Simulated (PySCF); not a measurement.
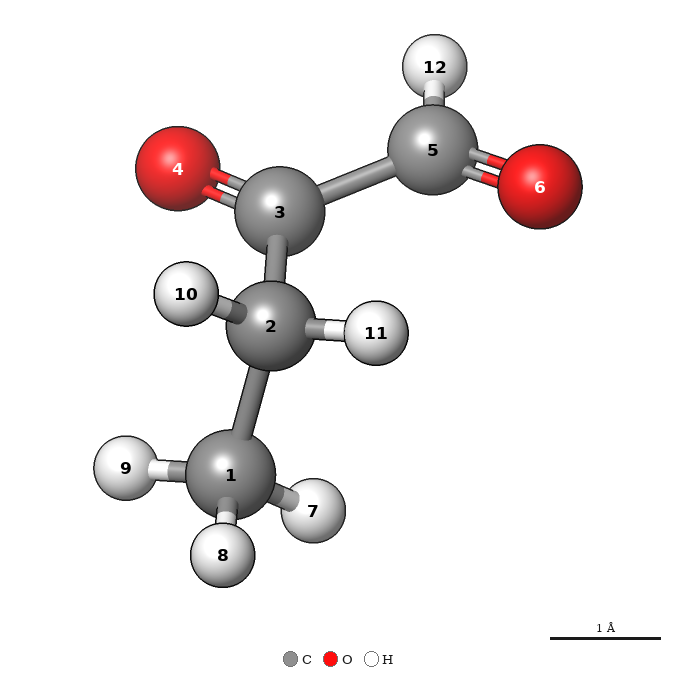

Geometry: an image of a reaction path computed with GFN2-xTB, not a minimum.

List the bonds and their lengths.

```tsv
bond	length (Å)	order
C1–C2	1.531	single
C1–H7	1.087	single
C1–H8	1.087	single
C1–H9	1.087	single
C2–C3	1.502	single
C2–H10	1.092	single
C2–H11	1.089	single
C3–O4	1.206	double
C3–C5	1.531	single
C5–O6	1.198	double
C5–H12	1.105	single
```

The PBE0/pcSseg-1 NMR shielding run behind this (12 atoms in its input) took 9.9 s on one thread of Intel Xeon Platinum 8375C, with a peak memory of 0.63 GiB. The host was shared with other jobs.
